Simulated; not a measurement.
# Capture of an electron: V_O in Li₂O

An O vacancy (V_O) in Li₂O (Fm3̄m), in a supercell of 72 atoms. It takes up an electron and goes from charge +1 to 0, without light: the energy goes into the lattice (LDA curves).

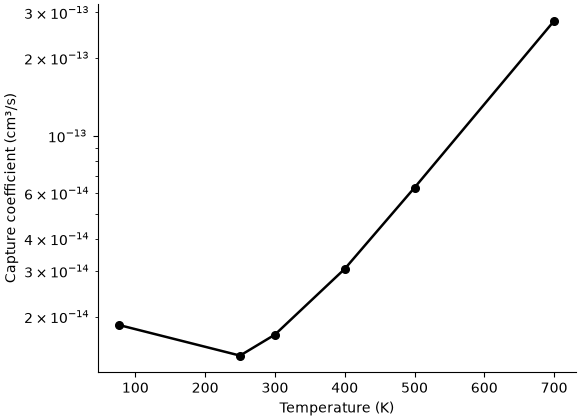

At 300 K the coefficient is 1.7 × 10⁻¹⁴ cm³/s. With 1 × 10¹⁵ such defects per cm³ a free electron would last about 0.059 s if nothing else caught it; capture with light isn't counted. From 77 to 700 K it changes by a factor of 15, upwards, as is usual for capture by vibrations. The rate allows for one effective coordinate of the defect and for a long-range polar vibration of the host, which can carry much of it. In LDA each capture sets 2.62 eV free, which goes into vibrations; as the gap is too small there, the true figure may well be larger. Such rates depend exponentially on the curves, so errors of a power of ten or more are common, and a semilocal functional misplaces the level.

Unless a measurement is named, the values are calculated.

Measured cost of this study's runs, whether or not they are used above, all on 4 threads of Intel Xeon Platinum 8488C (Sapphire Rapids), shared host:

| run | level | formula | atoms | charge | k-mesh | cutoff | runs | wall time |
| --- | --- | --- | --- | --- | --- | --- | --- | --- |
| relaxation of atoms | LDA | Li2O | 72 | 0 | 1×1×1 | 420 eV | 2 | 6 to 13 s each |
| relaxation of atoms | LDA, spin-polarised | Li48O23 | 71 | +1 | 1×1×1 | 420 eV | 1 | 17 s |
| relaxation of atoms | LDA | Li48O23 | 71 | 0 | 1×1×1 | 420 eV | 1 | 9.9 s |
| relaxation of atoms | LDA | Li2O | 36 | 0 | 1×1×2 | 420 eV | 1 | 3.2 s |
| SCF and fields at the nuclei | LDA, spin-polarised | Li48O23 | 71 | +1 | 1×1×1 | 420 eV | 1 | 13 s |
| SCF | LDA | Li48O23 | 71 | 0 | 1×1×1 | 420 eV | 2 | 2.2 to 3.2 s each |
| SCF | LDA | Li2O | 36 | 0 | 1×1×2 | 420 eV | 1 | 1.5 s |
| SCF and bands | LDA | Li2O | 3 | 0 | 11×11×11 | 420 eV | 2 | 0.74 to 1.2 s each |
| SCF, from a saved state | LDA, spin-polarised | Li48O23 | 71 | +1 | 1×1×1 | 420 eV | 9 | 2.3 to 8.9 s each |
| SCF, from a saved state | LDA | Li48O23 | 71 | 0 | 1×1×1 | 420 eV | 9 | 1.3 to 3.6 s each |
| SCF | LDA | Li48O23 | 71 | 0 | 1×1×1 | 820 eV | 1 | 7.4 s |
| SCF, from a saved state | LDA | Li48O23 | 71 | 0 | 1×1×1 | 820 eV | 4 | 7.2 to 11 s each |
| SCF and states at listed k-points, from a saved state | LDA | Li2O | 3 | 0 | 11×11×11 | 420 eV | 1 | 0.36 s |
| capture-carriers (post-processing) | LDA | Li48O23 | 71 | 0 | – | – | 1 | 0.44 s |

Each time is that of one step. Some steps read the files of earlier runs, which need not all be listed here.
